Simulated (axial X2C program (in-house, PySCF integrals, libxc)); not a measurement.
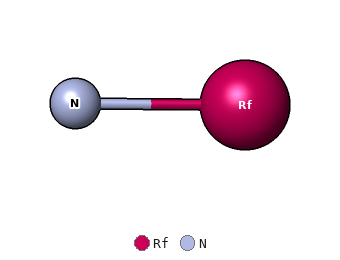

**Figure 1.** The molecule at the reference distance of 1.802 Å.

# Relativistic diatomic calculation for RfN⁻

System: RfN⁻, single determinant with M_S = 0 and |Λ| = 0.
Method: PBE0, spin-free X2C-1e, Rf dyall-acv3z, N dyall-av3z (cores contracted) (axial X2C program (in-house, PySCF integrals, libxc)).

### Input file
```
{"zs": [104, 7], "q": -1, "bas": ["dyall-acv3z", "dyall-av3z"], "levels": ["PBE0", "HF", "BP86"], "cc": true, "r0": 2.0, "thr": -1.0, "nmax": 90, "npts": 10, "nst": 2, "ntry": 6}
```

The line is the task of a batch: nuclear charges, charge, bases, the levels to run, a first guess of the distance and further settings. This report covers PBE0 without spin-orbit coupling. The log is that of the reference distance 1.802 Å, started from orbitals converged before.

The run was one of a batch that the task file lists, launched with:
```bash
python <driver script> task.json out
```

### Log
```
spin-free X2C-1e  PBE0
basis functions 288  fitting functions 1305  grid points 5077
iter        total energy     max residual
   1     -38584.123832901     7.72e-05
   2     -38584.123832941     1.50e-05
   3     -38584.123832944     1.84e-05
converged
one-electron -52595.49232744  Coulomb 14421.23580107  exact exchange -152.99875262  xc functional -470.65379788  nuclear repulsion 213.78524392
```

### The points of the curve

```
R (Å)    E (hartree)  dipole (D; origin at the first atom, positive when the second is positive)  highest filled (eV)  lowest empty (eV)
1.694  −38584.110808                                                                       −5.67                −0.19               1.94
1.748  −38584.120505                                                                       −6.26                −0.17               1.93
1.802  −38584.123833                                                                       −6.81                −0.14               1.93
1.865  −38584.121440                                                                       −7.41                −0.11               1.92
1.928  −38584.113958                                                                       −7.96                −0.08               1.91
```

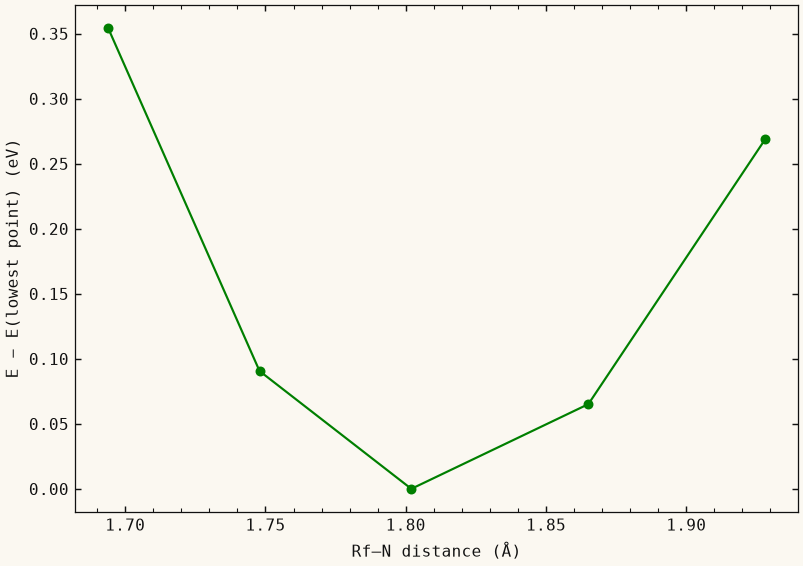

**Figure 2.** Energy at 5 bond lengths, for one set of occupations held fixed; the line joins the points. A polynomial of degree 3 through 5 points gives rₑ = 1.809 Å, ωₑ = 959.5 cm⁻¹ and Bₑ = 0.3873 cm⁻¹. The minimum lies 6.97 eV below Rf⁻ + N, each computed as one determinant at the same level.

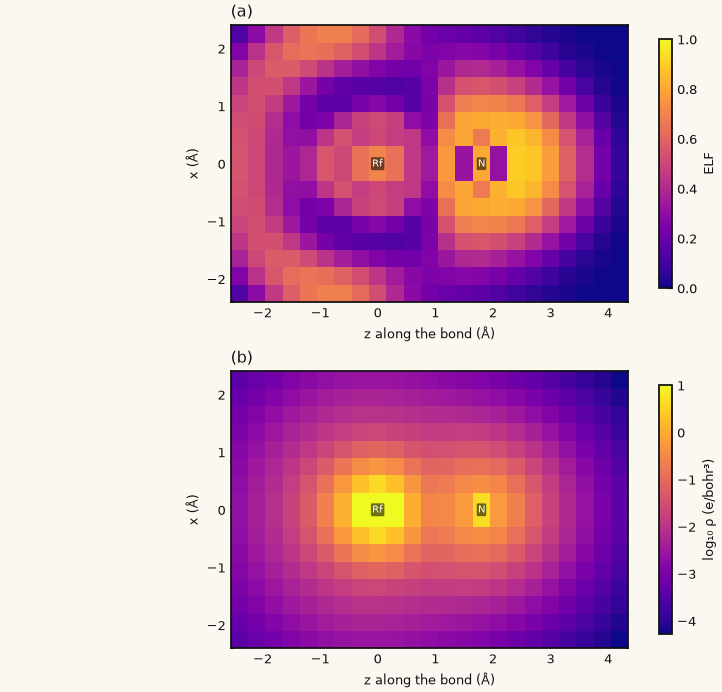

**Figure 3.** (a) electron localisation function; (b) electron density on a logarithmic scale, in a plane that holds the axis, at 1.80 Å, on points 0.3 Å apart (one half computed, the other mirrored); the structure near the nuclei is finer than these points.

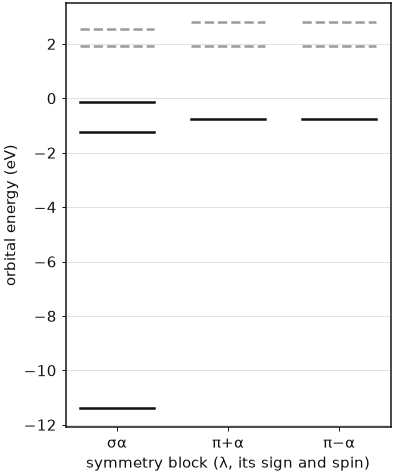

**Figure 4.** Orbital energies near the frontier at 1.80 Å, filled (solid) and empty (dashed); a label such as π−α means λ = −1 and α spin, and the β levels equal the α ones. The highest filled orbital (σα; 34 % N p, 32 % Rf d) lies at −0.14 eV, the lowest empty one (π−α; 94 % Rf p, 5 % Rf d) at 1.93 eV.

### Results in brief

- outcome: converged
- bond length rₑ: 1.809 Å
- ωₑ: 959.5 cm⁻¹
- energy at the minimum: −38584.12387 hartree
- depth below the fragments: 6.97 eV
- hardware: 1 thread of AMD EPYC (Zen 5), 24 GiB of memory available, shared host
- wall time: 7.6 s
- peak memory: 0.81 GiB

### Remarks

Caveats: 5 of the 10 points asked for were kept.
